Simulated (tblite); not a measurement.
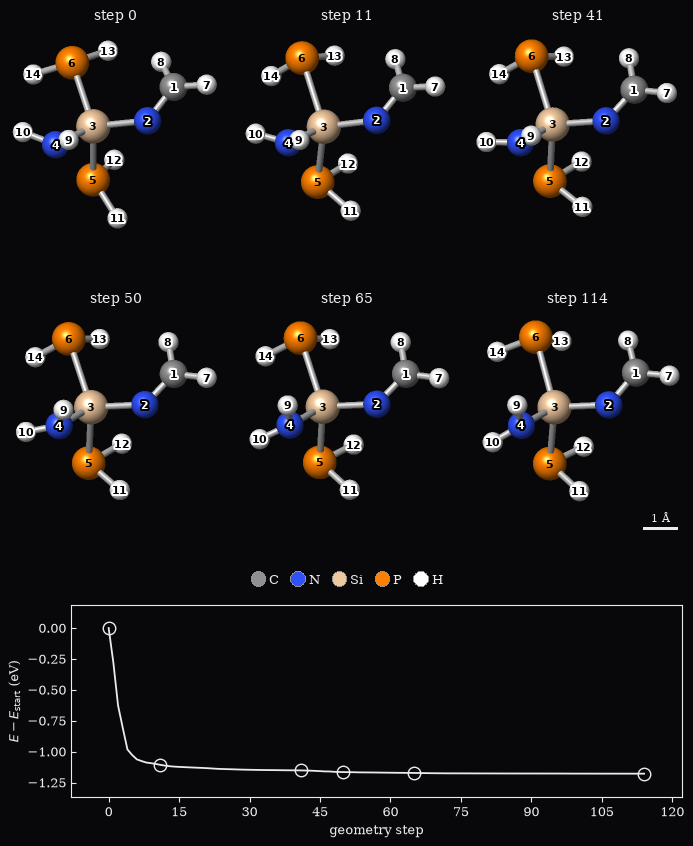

Frames of a relaxation of CH8N2P2Si, marked on the history of the run. Style: ball-and-stick. Shown from a free direction.

The calculation used GFN2-xTB geometry optimisation, gas phase in tblite 0.8.0. 

> Describe the path.

Over 114 geometry steps the energy falls by 1.178 eV. The largest move after the best rigid fit is that of H10, 0.84 Å. By element the largest moves are H 0.84 Å, P 0.28 Å, N 0.19 Å, Si 0.11 Å, C 0.10 Å. Among the contacts that change: P6–H14 1.464 → 1.382 Å, Si3–P6 2.207 → 2.285 Å, P5–H11 1.446 → 1.380 Å, P5–H12 1.448 → 1.385 Å. Among the angles between lasting bonds that change: H11–P5–H12 113.4° → 92.5°, Si3–P5–H11 107.8° → 93.5°, H13–P6–H14 105.5° → 91.9°. Among other motions, groups turn about Si3–N4 by about 55°. Cost: 0.83 s on 1 thread of Arm Neoverse V1, with other jobs on the host. From step 0 to 11: H atoms move most (0.25 Å), energy −1.107 eV. From step 11 to 41: H10 moves most (0.25 Å), energy −0.045 eV. From step 41 to 50: H9 moves most (0.32 Å), energy −0.013 eV. From step 50 to 65: H9 moves most (0.25 Å), energy −0.007 eV. From step 65 to 114: H14 moves most (0.17 Å), energy −0.006 eV.
